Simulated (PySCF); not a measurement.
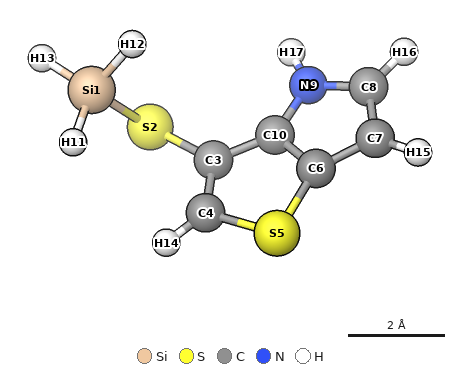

Starting structure of C$_{6}$H$_{7}$NS$_{2}$Si. A ball-and-stick model, seen at a tilt.

The start comes from GFN2-xTB. Its atoms were then displaced at random by about 0.01 Å.

The calculation used PBE0-D3(BJ)/def2-SVP geometry optimisation, gas phase (PySCF).

```xyz
17

Si    3.2274    0.2941   -0.0816
S     1.7894    0.6556    1.4951
C     0.4551   -0.3590    0.8852
C     0.5172   -1.7143    0.8774
S    -0.9575   -2.4290    0.2007
C    -1.6216   -0.8417   -0.0612
C    -2.7560   -0.2160   -0.5698
C    -2.5241    1.1380   -0.4428
N    -1.3145    1.3567    0.1396
C    -0.7367    0.1453    0.3735
H     3.5135   -1.1047   -0.1101
H     2.5788    0.7466   -1.3214
H     4.2959    1.1687    0.2974
H     1.2467   -2.3603    1.2384
H    -3.6424   -0.6925   -0.9774
H    -3.1751    1.9672   -0.7001
H    -0.9125    2.2572    0.3471
```

### Where does the relaxation end?

Over 10 geometry steps the energy falls by 28.3 kJ/mol. H12 moves most after the best rigid fit: 0.62 Å. By element the largest moves are H 0.62 Å, Si 0.36 Å, S 0.34 Å, C 0.34 Å, N 0.26 Å. Some distances before and after: Si1–H11 1.428 → 1.492 Å, C4–H14 1.039 → 1.089 Å, C4–S5 1.773 → 1.734 Å, C3–C10 1.392 → 1.424 Å. Bond angles that change, for instance: H11–Si1–H13 117.0° → 110.1°, S2–Si1–H13 101.6° → 106.4°, S2–Si1–H12 105.7° → 110.1°. Among other motions, torsion angles change about S2–C3 by about 25°.

History of the run:

```json
{"step": "0", "E − E(0), kJ/mol": "0.00"}
{"step": "1", "E − E(0), kJ/mol": "-26.52"}
{"step": "2", "E − E(0), kJ/mol": "-27.38"}
{"step": "3", "E − E(0), kJ/mol": "-27.70"}
{"step": "4", "E − E(0), kJ/mol": "-27.76"}
{"step": "5", "E − E(0), kJ/mol": "-28.03"}
{"step": "6", "E − E(0), kJ/mol": "-28.09"}
{"step": "7", "E − E(0), kJ/mol": "-28.13"}
{"step": "8", "E − E(0), kJ/mol": "-28.20"}
{"step": "9", "E − E(0), kJ/mol": "-28.25"}
{"step": "10", "E − E(0), kJ/mol": "-28.28"}
```

Final geometry:

```xyz
17

Si    2.9585    0.5220   -0.1351
S     1.8435    0.3915    1.7054
C     0.4909   -0.5465    1.0439
C     0.3659   -1.9138    1.1024
S    -1.1030   -2.5029    0.3937
C    -1.6019   -0.8968   -0.0120
C    -2.6642   -0.1797   -0.6262
C    -2.3041    1.1527   -0.5540
N    -1.0850    1.2719    0.0671
C    -0.6458    0.0276    0.4068
H     3.4150   -0.8272   -0.5778
H     2.1138    1.1334   -1.2040
H     4.1356    1.3962    0.1458
H     1.0787   -2.6122    1.5389
H    -3.5778   -0.5703   -1.0670
H    -2.8392    2.0322   -0.9055
H    -0.5975    2.1337    0.2676
```

The end point in the same view:

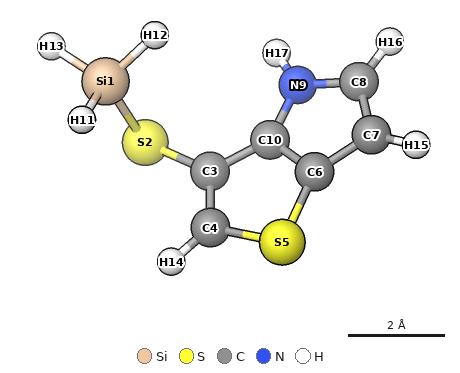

Cost: the PBE0-D3(BJ)/def2-SVP geometry optimisation behind this (17 atoms in its input) needed 3.9 min (wall time) on one thread of Arm Neoverse V1, with a peak memory of 0.85 GiB. The host was shared with other jobs.
